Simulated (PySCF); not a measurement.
**CH₁₀BNSi: core binding energies at several levels of theory**

How much do the core binding energies of CH₁₀BNSi (`C[NH2+][BH2-][SiH3]`) depend on the level of theory, and what does each level cost?

Programs: PySCF 2.14.0, with density-fitted response routines of our own. Each step states its level of theory. These are calculated values for one molecule in the gas phase, unless marked as measured. Atoms count from 0, in the outputs and in this text.

## (1) The molecule as given

14 atoms, charge 0, multiplicity 1; geometry from: GFN2-xTB. The atoms were then displaced at random by about 0.01 Å, so the start is not that level's minimum.

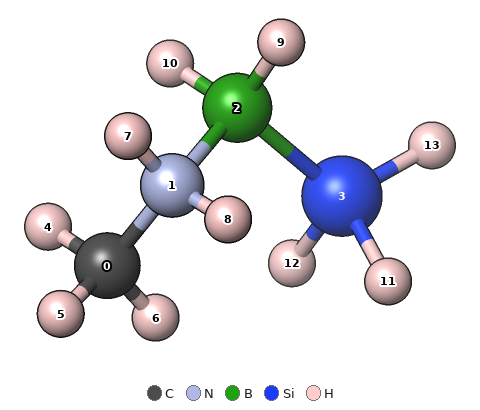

The starting geometry (carbon dark grey, nitrogen light blue, boron green, silicon blue, hydrogen pink), atoms numbered; sticks join atoms by distance.

## (2) Optimising the geometry at PBE0-D3(BJ)/def2-SVP

Job settings and geometry (Å):

```
{"job": {"xc": "PBE0", "basis": "def2-SVP", "d3": "d3bj", "grid": 1, "shake": 0.01, "kind": "geom"}, "charge": 0, "multiplicity": 1}
C     -1.597750     0.118540    -0.132200
N     -0.861880    -0.375080     0.995810
B      0.594120     0.347430     1.223440
Si     1.775640    -0.050290    -0.340840
H     -1.766490     1.208070    -0.017510
H     -2.595520    -0.337660    -0.233180
H     -1.036870    -0.015910    -1.047490
H     -1.368990    -0.244860     1.853390
H     -0.671790    -1.356750     0.892620
H      1.008690    -0.148890     2.258730
H      0.358100     1.504730     1.410650
H      1.524520    -1.441160    -0.828640
H      1.445470     0.740280    -1.577150
H      3.185600     0.036460    -0.185370
```

The run is started by

```console
> OMP_NUM_THREADS=1 python probes_run.py task.json out
```

This one command runs all jobs of the session in turn.

Log:

```text
step   0  E = -412.75437426  max force = 0.030584
step   1  E = -412.75981386  max force = 0.006983
step   2  E = -412.76003294  max force = 0.001192
step   3  E = -412.76007205  max force = 0.000729
step   4  E = -412.76009067  max force = 0.001007
step   5  E = -412.76010756  max force = 0.000644
step   6  E = -412.76011938  max force = 0.000454
step   7  E = -412.76013017  max force = 0.000596
step   8  E = -412.76013720  max force = 0.000649
step   9  E = -412.76014083  max force = 0.000362
optimisation converged
```

Wall time 50 s (1 thread of Intel Xeon Platinum 8259CL at 2.50GHz, shared host); peak memory 0.47 GiB.

Step by step:

```
step  energy from step 0 (eV)  largest force component (eV/Å)
   0                   0.0000                          1.5727
   1                  -0.1480                          0.3591
   2                  -0.1540                          0.0613
   3                  -0.1550                          0.0375
   4                  -0.1556                          0.0518
   5                  -0.1560                          0.0331
   6                  -0.1563                          0.0233
   7                  -0.1566                          0.0306
   8                  -0.1568                          0.0334
   9                  -0.1569                          0.0186
```

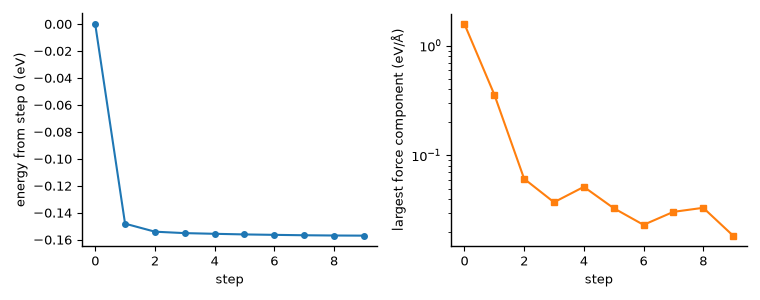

Energy and force, step by step.

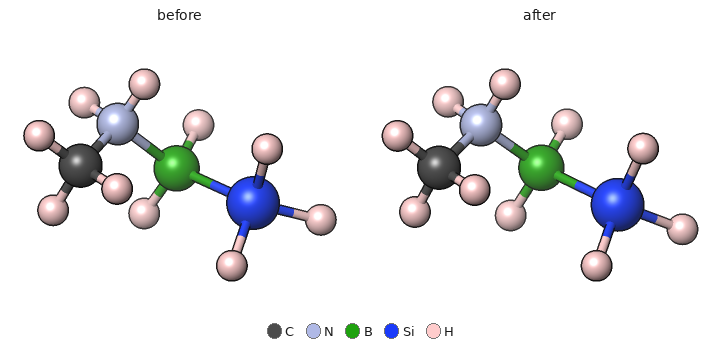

The geometry before (left) and after (right).

Distances of close pairs at the start and the end, largest changes first:

```
   bond  before (Å)  after (Å)  change (Å)
Si3–H13       1.421      1.500      +0.079
  C0–N1       1.434      1.469      +0.034
 B2–H10       1.196      1.224      +0.028
 B2–Si3       2.000      2.026      +0.026
Si3–H11       1.495      1.514      +0.019
  N1–B2       1.641      1.623      -0.019
  N1–H8       1.005      1.023      +0.017
  N1–H7       1.005      1.022      +0.017
```

The end geometry stands in the next job.

```
                         at the end point                 value
  point group (found at 0.08 Å tolerance)                    C1
rotational constants (GHz, main isotopes)  10.003, 2.807, 2.452
                        dipole moment (D)                  6.24
```

## (3) X-ray photoelectron lines: SCAN, X2C

Job settings and geometry (Å):

```
{"job": {"kind": "xps"}, "charge": 0, "multiplicity": 1}
C     -1.750350     0.205919    -0.228396
N     -0.942403    -0.344500     0.867871
B      0.522146     0.324191     1.069235
Si     1.703759    -0.044687    -0.534971
H     -1.848155     1.288237    -0.078197
H     -2.745342    -0.260109    -0.272387
H     -1.222020     0.041467    -1.176386
H     -1.444398    -0.243491     1.752103
H     -0.815922    -1.350581     0.735752
H      0.993668    -0.212925     2.063471
H      0.332678     1.520857     1.245511
H      1.668398    -1.500141    -0.952004
H      1.356731     0.697698    -1.802166
H      3.146712     0.266880    -0.266192
```

With the program's defaults for keys left out, this is: delta-SCF UKS SCAN, pcX-2 on the ionised atom, pcseg-1 elsewhere, spin-free X2C.

Log:

```text
ground state, core basis on atom 0 (C), 141 functions
  cycle   1  E = -413.67224770  |g| = 3.85e-01
  cycle   2  E = -413.66982001  |g| = 4.02e-01
  cycle   3  E = -413.72263204  |g| = 5.51e-02
  cycle   4  E = -413.72362218  |g| = 1.93e-02
  cycle   5  E = -413.72370402  |g| = 8.84e-03
  cycle   6  E = -413.72372087  |g| = 1.00e-03
  cycle   7  E = -413.72372409  |g| = 3.21e-04
  E(ground) = -413.76033796 Eh
hole in C 1s of atom 0
  cycle   1  E = -402.41369580  |g| = 1.50e+00
  cycle   2  E = -399.55201074  |g| = 2.59e+00
  cycle   3  E = -402.74455514  |g| = 6.37e-01
  cycle   4  E = -402.91021716  |g| = 3.61e-01
  cycle   5  E = -402.96078261  |g| = 1.15e-01
  cycle   6  E = -402.96567854  |g| = 2.93e-02
  cycle   7  E = -402.96623116  |g| = 8.92e-03
  cycle   8  E = -402.96628855  |g| = 2.76e-03
  cycle   9  E = -402.96629588  |g| = 1.36e-03
  cycle  10  E = -402.96629850  |g| = 4.65e-04
  E(ion) = -403.00233057 Eh   <S^2> = 0.7705   hole on atom = 1.000   binding energy = 292.740 eV
ground state, core basis on atom 1 (N), 141 functions
  cycle   1  E = -413.73546647  |g| = 7.40e-02
  cycle   2  E = -413.73542801  |g| = 2.26e-02
  cycle   3  E = -413.73542438  |g| = 2.33e-02
  cycle   4  E = -413.73555316  |g| = 1.82e-03
  cycle   5  E = -413.73555396  |g| = 3.15e-04
  E(ground) = -413.77058513 Eh
hole in N 1s of atom 1
  cycle   1  E = -398.05302443  |g| = 1.86e+00
  cycle   2  E = -392.66229245  |g| = 3.19e+00
  cycle   3  E = -398.46153840  |g| = 5.83e-01
  cycle   4  E = -398.71691886  |g| = 2.01e-01
  cycle   5  E = -398.74347288  |g| = 7.21e-02
  cycle   6  E = -398.74660968  |g| = 2.06e-02
  cycle   7  E = -398.74686896  |g| = 5.63e-03
  cycle   8  E = -398.74689375  |g| = 1.52e-03
  cycle   9  E = -398.74689426  |g| = 4.37e-04
  E(ion) = -398.78126624 Eh   <S^2> = 0.7659   hole on atom = 1.000   binding energy = 407.880 eV
ground state, core basis on atom 2 (B), 141 functions
  cycle   1  E = -413.71502551  |g| = 4.96e-02
  cycle   2  E = -413.71492853  |g| = 2.94e-02
  cycle   3  E = -413.71511332  |g| = 1.58e-02
  cycle   4  E = -413.71519436  |g| = 1.39e-03
  cycle   5  E = -413.71519395  |g| = 4.26e-04
  E(ground) = -413.75370764 Eh
hole in B 1s of atom 2
  cycle   1  E = -406.16400510  |g| = 1.18e+00
  cycle   2  E = -405.48597659  |g| = 1.53e+00
  cycle   3  E = -406.55651909  |g| = 2.51e-01
  cycle   4  E = -406.59040609  |g| = 7.71e-02
  cycle   5  E = -406.59281216  |g| = 3.34e-02
  cycle   6  E = -406.59329383  |g| = 1.03e-02
  cycle   7  E = -406.59334942  |g| = 4.55e-03
  cycle   8  E = -406.59336189  |g| = 1.73e-03
  cycle   9  E = -406.59336434  |g| = 8.18e-04
  cycle  10  E = -406.59336633  |g| = 2.56e-04
  E(ion) = -406.63276318 Eh   <S^2> = 0.7728   hole on atom = 1.000   binding energy = 193.771 eV
ground state, core basis on atom 3 (Si), 152 functions
  cycle   1  E = -413.81462168  |g| = 2.87e-01
  cycle   2  E = -413.81466688  |g| = 3.62e-02
  cycle   3  E = -413.81463761  |g| = 2.86e-02
  cycle   4  E = -413.81479433  |g| = 6.56e-03
  cycle   5  E = -413.81480718  |g| = 1.07e-03
  cycle   6  E = -413.81480601  |g| = 1.54e-04
  E(ground) = -413.81045123 Eh
hole in Si 1s of atom 3
  cycle   1  E = -344.94151859  |g| = 4.35e+00
  cycle   2  E = -345.24071074  |g| = 2.03e+00
  cycle   3  E = -345.81341992  |g| = 5.67e-01
  cycle   4  E = -345.98212018  |g| = 1.86e-01
  cycle   5  E = -346.00286457  |g| = 4.88e-02
  cycle   6  E = -346.00343100  |g| = 3.04e-02
  cycle   7  E = -346.00381822  |g| = 5.61e-03
  cycle   8  E = -346.00383309  |g| = 1.91e-03
  cycle   9  E = -346.00383509  |g| = 3.42e-04
  E(ion) = -346.00752315 Eh   <S^2> = 0.7524   hole on atom = 1.000   binding energy = 1845.012 eV
hole in Si 2p of atom 3
  cycle   1  E = -409.60094589  |g| = 1.23e+00
  cycle   2  E = -409.57302989  |g| = 9.99e-01
  cycle   3  E = -409.91043805  |g| = 1.59e-01
  cycle   4  E = -409.92551307  |g| = 6.02e-02
  cycle   5  E = -409.92718559  |g| = 2.75e-02
  cycle   6  E = -409.92750939  |g| = 6.41e-03
  cycle   7  E = -409.92752586  |g| = 1.77e-03
  cycle   8  E = -409.92752851  |g| = 3.04e-04
  E(ion) = -409.93515356 Eh   <S^2> = 0.7522   hole on atom = 1.002   binding energy = 105.452 eV
  2p3/2 = 105.279 eV   2p1/2 = 105.903 eV
```

Run time: 37 s. Hardware: 1 thread of Intel Xeon Platinum 8259CL at 2.50GHz, shared host; peak memory 0.55 GiB.

The holes in one table. −ε is the ground-state orbital energy:

```
       hole  stands for                       environment  ΔSCF (eV; 2p as the shell's mean)  −ε (eV)   ⟨S²⟩
  C1s on C0          C0         methyl carbon bonded to N                             292.74    275.4  0.770
  N1s on N1          N1  donor nitrogen of a Lewis adduct                             407.88    388.6  0.766
  B1s on B2          B2        boron bonded to N, Si, 2 H                             193.77    178.5  0.773
Si1s on Si3         Si3          silicon bonded to B, 3 H                            1845.01   1791.9  0.752
Si2p on Si3         Si3          silicon bonded to B, 3 H                             105.49     94.8  0.752
```

With the spin-orbit splitting: Si3 2p3/2 105.28, 2p1/2 105.90 eV. The table gives each 2p level as the mean over the whole 2p shell (two parts 2p3/2, one part 2p1/2), which differs a little from the single hole in the log.

## (4) Core holes by ΔSCF: B3LYP, X2C

Same as in step 3 but for these lines:

```diff
@@ -1,2 +1,2 @@
-{"job": {"kind": "xps"}, "charge": 0, "multiplicity": 1}
+{"job": {"kind": "xps", "xc": "B3LYP"}, "charge": 0, "multiplicity": 1}
 C     -1.750350     0.205919    -0.228396
```

With the program's defaults for keys left out, this is: delta-SCF UKS B3LYP, pcX-2 on the ionised atom, pcseg-1 elsewhere, spin-free X2C.

Log:

```text
ground state, core basis on atom 0 (C), 141 functions
  cycle   1  E = -413.78445179  |g| = 3.53e-01
  cycle   2  E = -413.79336014  |g| = 3.21e-01
  cycle   3  E = -413.82754599  |g| = 3.98e-02
  cycle   4  E = -413.82806207  |g| = 6.62e-03
  cycle   5  E = -413.82807468  |g| = 2.41e-03
  cycle   6  E = -413.82807590  |g| = 6.43e-04
  cycle   7  E = -413.82807495  |g| = 1.37e-04
  E(ground) = -413.82786475 Eh
hole in C 1s of atom 0
  cycle   1  E = -402.52054530  |g| = 1.51e+00
  cycle   2  E = -400.53275372  |g| = 2.34e+00
  cycle   3  E = -402.89120546  |g| = 5.84e-01
  cycle   4  E = -403.03031239  |g| = 2.94e-01
  cycle   5  E = -403.06291728  |g| = 7.92e-02
  cycle   6  E = -403.06530932  |g| = 2.10e-02
  cycle   7  E = -403.06560240  |g| = 3.48e-03
  cycle   8  E = -403.06561255  |g| = 1.17e-03
  cycle   9  E = -403.06561380  |g| = 5.11e-04
  cycle  10  E = -403.06561376  |g| = 1.51e-04
  E(ion) = -403.06547478 Eh   <S^2> = 0.7605   hole on atom = 1.000   binding energy = 292.860 eV
ground state, core basis on atom 1 (N), 141 functions
  cycle   1  E = -413.83791345  |g| = 5.37e-02
  cycle   2  E = -413.83784345  |g| = 2.63e-02
  cycle   3  E = -413.83787544  |g| = 2.28e-02
  cycle   4  E = -413.83797787  |g| = 3.39e-04
  cycle   5  E = -413.83797772  |g| = 1.18e-04
  E(ground) = -413.83791120 Eh
hole in N 1s of atom 1
  cycle   1  E = -398.16592424  |g| = 1.87e+00
  cycle   2  E = -396.79533150  |g| = 2.39e+00
  cycle   3  E = -398.76801220  |g| = 3.79e-01
  cycle   4  E = -398.84213465  |g| = 1.20e-01
  cycle   5  E = -398.85100652  |g| = 3.01e-02
  cycle   6  E = -398.85153009  |g| = 6.81e-03
  cycle   7  E = -398.85156553  |g| = 2.54e-03
  cycle   8  E = -398.85157163  |g| = 8.55e-04
  cycle   9  E = -398.85157260  |g| = 1.88e-04
  E(ion) = -398.85153011 Eh   <S^2> = 0.7593   hole on atom = 1.000   binding energy = 407.800 eV
ground state, core basis on atom 2 (B), 141 functions
  cycle   1  E = -413.82160947  |g| = 3.74e-02
  cycle   2  E = -413.82154196  |g| = 2.83e-02
  cycle   3  E = -413.82167558  |g| = 1.23e-02
  cycle   4  E = -413.82170764  |g| = 1.76e-03
  cycle   5  E = -413.82170809  |g| = 2.16e-04
  E(ground) = -413.82160003 Eh
hole in B 1s of atom 2
  cycle   1  E = -406.25458337  |g| = 1.18e+00
  cycle   2  E = -405.81827147  |g| = 1.39e+00
  cycle   3  E = -406.66521800  |g| = 2.22e-01
  cycle   4  E = -406.68896224  |g| = 8.29e-02
  cycle   5  E = -406.69160296  |g| = 2.82e-02
  cycle   6  E = -406.69196891  |g| = 4.04e-03
  cycle   7  E = -406.69197793  |g| = 1.65e-03
  cycle   8  E = -406.69198105  |g| = 6.38e-04
  cycle   9  E = -406.69198083  |g| = 1.92e-04
  E(ion) = -406.69185719 Eh   <S^2> = 0.7598   hole on atom = 1.000   binding energy = 194.010 eV
ground state, core basis on atom 3 (Si), 152 functions
  cycle   1  E = -413.89141773  |g| = 1.63e-01
  cycle   2  E = -413.89150592  |g| = 3.15e-02
  cycle   3  E = -413.89154963  |g| = 1.65e-02
  cycle   4  E = -413.89159029  |g| = 2.59e-03
  cycle   5  E = -413.89159138  |g| = 3.01e-04
  E(ground) = -413.89198164 Eh
hole in Si 1s of atom 3
  cycle   1  E = -345.05719887  |g| = 4.39e+00
  cycle   2  E = -345.48184161  |g| = 1.95e+00
  cycle   3  E = -346.02129012  |g| = 4.77e-01
  cycle   4  E = -346.12468528  |g| = 1.49e-01
  cycle   5  E = -346.13802362  |g| = 3.07e-02
  cycle   6  E = -346.13836173  |g| = 1.05e-02
  cycle   7  E = -346.13840814  |g| = 1.37e-03
  cycle   8  E = -346.13840898  |g| = 2.72e-04
  E(ion) = -346.13882640 Eh   <S^2> = 0.7518   hole on atom = 1.000   binding energy = 1843.657 eV
hole in Si 2p of atom 3
  cycle   1  E = -409.68599017  |g| = 1.22e+00
  cycle   2  E = -409.73958145  |g| = 9.36e-01
  cycle   3  E = -410.00946207  |g| = 1.05e-01
  cycle   4  E = -410.01594676  |g| = 4.35e-02
  cycle   5  E = -410.01685257  |g| = 1.81e-02
  cycle   6  E = -410.01699025  |g| = 1.79e-03
  cycle   7  E = -410.01699172  |g| = 5.19e-04
  cycle   8  E = -410.01699223  |g| = 1.71e-04
  E(ion) = -410.01739490 Eh   <S^2> = 0.7523   hole on atom = 1.002   binding energy = 105.433 eV
  2p3/2 = 105.267 eV   2p1/2 = 105.888 eV
```

Run time: 44 s. Hardware: 1 thread of Intel Xeon Platinum 8259CL at 2.50GHz, shared host; peak memory 0.63 GiB.

The holes in one table. −ε is the ground-state orbital energy:

```
       hole  stands for                       environment  ΔSCF (eV; 2p as the shell's mean)  −ε (eV)   ⟨S²⟩
  C1s on C0          C0         methyl carbon bonded to N                             292.86    278.8  0.761
  N1s on N1          N1  donor nitrogen of a Lewis adduct                             407.80    392.3  0.759
  B1s on B2          B2        boron bonded to N, Si, 2 H                             194.01    182.2  0.760
Si1s on Si3         Si3          silicon bonded to B, 3 H                            1843.66   1801.4  0.752
Si2p on Si3         Si3          silicon bonded to B, 3 H                             105.47     97.4  0.752
```

With the spin-orbit splitting: Si3 2p3/2 105.27, 2p1/2 105.89 eV. The table gives each 2p level as the mean over the whole 2p shell (two parts 2p3/2, one part 2p1/2), which differs a little from the single hole in the log.

## (5) Core holes by ΔSCF: PBE0, X2C

Same as in step 4 but for these lines:

```diff
@@ -1,2 +1,2 @@
-{"job": {"kind": "xps", "xc": "B3LYP"}, "charge": 0, "multiplicity": 1}
+{"job": {"kind": "xps", "xc": "PBE0"}, "charge": 0, "multiplicity": 1}
 C     -1.750350     0.205919    -0.228396
```

With the program's defaults for keys left out, this is: delta-SCF UKS PBE0, pcX-2 on the ionised atom, pcseg-1 elsewhere, spin-free X2C.

Log:

```text
ground state, core basis on atom 0 (C), 141 functions
  cycle   1  E = -413.47372836  |g| = 3.35e-01
  cycle   2  E = -413.48585038  |g| = 2.87e-01
  cycle   3  E = -413.51216399  |g| = 3.79e-02
  cycle   4  E = -413.51251944  |g| = 1.18e-02
  cycle   5  E = -413.51254408  |g| = 4.80e-03
  cycle   6  E = -413.51254926  |g| = 5.18e-04
  cycle   7  E = -413.51254931  |g| = 1.10e-04
  E(ground) = -413.51232856 Eh
hole in C 1s of atom 0
  cycle   1  E = -402.22781358  |g| = 1.51e+00
  cycle   2  E = -400.87847794  |g| = 2.09e+00
  cycle   3  E = -402.65115833  |g| = 4.88e-01
  cycle   4  E = -402.74770107  |g| = 2.41e-01
  cycle   5  E = -402.77014660  |g| = 6.23e-02
  cycle   6  E = -402.77167143  |g| = 1.49e-02
  cycle   7  E = -402.77181861  |g| = 3.29e-03
  cycle   8  E = -402.77182961  |g| = 1.20e-03
  cycle   9  E = -402.77183164  |g| = 4.83e-04
  E(ion) = -402.77168551 Eh   <S^2> = 0.7635   hole on atom = 1.000   binding energy = 292.268 eV
ground state, core basis on atom 1 (N), 141 functions
  cycle   1  E = -413.52323038  |g| = 7.32e-02
  cycle   2  E = -413.52318742  |g| = 2.30e-02
  cycle   3  E = -413.52317116  |g| = 2.47e-02
  cycle   4  E = -413.52329152  |g| = 6.52e-04
  cycle   5  E = -413.52329117  |g| = 9.30e-05
  E(ground) = -413.52320043 Eh
hole in N 1s of atom 1
  cycle   1  E = -397.86573938  |g| = 1.87e+00
  cycle   2  E = -397.33389522  |g| = 1.99e+00
  cycle   3  E = -398.51384829  |g| = 3.17e-01
  cycle   4  E = -398.55030355  |g| = 6.55e-02
  cycle   5  E = -398.55233221  |g| = 1.62e-02
  cycle   6  E = -398.55248749  |g| = 3.31e-03
  cycle   7  E = -398.55249857  |g| = 1.33e-03
  cycle   8  E = -398.55250017  |g| = 3.89e-04
  E(ion) = -398.55244302 Eh   <S^2> = 0.7615   hole on atom = 1.000   binding energy = 407.375 eV
ground state, core basis on atom 2 (B), 141 functions
  cycle   1  E = -413.50583503  |g| = 5.01e-02
  cycle   2  E = -413.50576258  |g| = 3.10e-02
  cycle   3  E = -413.50590023  |g| = 1.69e-02
  cycle   4  E = -413.50595989  |g| = 1.55e-03
  cycle   5  E = -413.50596129  |g| = 1.64e-04
  E(ground) = -413.50587019 Eh
hole in B 1s of atom 2
  cycle   1  E = -405.96367105  |g| = 1.18e+00
  cycle   2  E = -405.65332608  |g| = 1.27e+00
  cycle   3  E = -406.37443636  |g| = 2.15e-01
  cycle   4  E = -406.39739210  |g| = 7.10e-02
  cycle   5  E = -406.39934408  |g| = 2.42e-02
  cycle   6  E = -406.39961736  |g| = 3.71e-03
  cycle   7  E = -406.39962727  |g| = 1.63e-03
  cycle   8  E = -406.39962976  |g| = 7.19e-04
  cycle   9  E = -406.39963123  |g| = 2.13e-04
  E(ion) = -406.39954246 Eh   <S^2> = 0.7647   hole on atom = 1.000   binding energy = 193.373 eV
ground state, core basis on atom 3 (Si), 152 functions
  cycle   1  E = -413.57538755  |g| = 2.07e-01
  cycle   2  E = -413.57544594  |g| = 2.05e-02
  cycle   3  E = -413.57546069  |g| = 1.18e-02
  cycle   4  E = -413.57547672  |g| = 1.52e-03
  cycle   5  E = -413.57547765  |g| = 3.30e-04
  E(ground) = -413.57581605 Eh
hole in Si 1s of atom 3
  cycle   1  E = -344.77202233  |g| = 4.38e+00
  cycle   2  E = -345.29748764  |g| = 1.83e+00
  cycle   3  E = -345.76744854  |g| = 4.12e-01
  cycle   4  E = -345.84376479  |g| = 1.23e-01
  cycle   5  E = -345.85283712  |g| = 2.49e-02
  cycle   6  E = -345.85306637  |g| = 7.64e-03
  cycle   7  E = -345.85309094  |g| = 1.11e-03
  cycle   8  E = -345.85309154  |g| = 2.70e-04
  E(ion) = -345.85345223 Eh   <S^2> = 0.7519   hole on atom = 1.000   binding energy = 1842.819 eV
hole in Si 2p of atom 3
  cycle   1  E = -409.38262079  |g| = 1.22e+00
  cycle   2  E = -409.48061433  |g| = 8.62e-01
  cycle   3  E = -409.70705795  |g| = 9.28e-02
  cycle   4  E = -409.71205942  |g| = 3.78e-02
  cycle   5  E = -409.71274817  |g| = 1.48e-02
  cycle   6  E = -409.71284086  |g| = 1.66e-03
  cycle   7  E = -409.71284292  |g| = 5.48e-04
  cycle   8  E = -409.71284277  |g| = 1.95e-04
  E(ion) = -409.71318716 Eh   <S^2> = 0.7528   hole on atom = 1.002   binding energy = 105.107 eV
  2p3/2 = 104.941 eV   2p1/2 = 105.559 eV
```

Run time: 39 s. Hardware: 1 thread of Intel Xeon Platinum 8259CL at 2.50GHz, shared host; peak memory 0.63 GiB.

Binding energies by hole, beside the orbital energy of the ground state; the difference holds orbital relaxation and, for a density functional, its self-interaction error:

```
       hole  stands for                       environment  ΔSCF (eV; 2p as the shell's mean)  −ε (eV)   ⟨S²⟩
  C1s on C0          C0         methyl carbon bonded to N                             292.27    280.1  0.764
  N1s on N1          N1  donor nitrogen of a Lewis adduct                             407.38    394.2  0.761
  B1s on B2          B2        boron bonded to N, Si, 2 H                             193.37    183.1  0.765
Si1s on Si3         Si3          silicon bonded to B, 3 H                            1842.82   1805.2  0.752
Si2p on Si3         Si3          silicon bonded to B, 3 H                             105.15     98.1  0.753
```

With the spin-orbit splitting: Si3 2p3/2 104.94, 2p1/2 105.56 eV. The table gives each 2p level as the mean over the whole 2p shell (two parts 2p3/2, one part 2p1/2), which differs a little from the single hole in the log.

(Continued in part 2 of 3.)
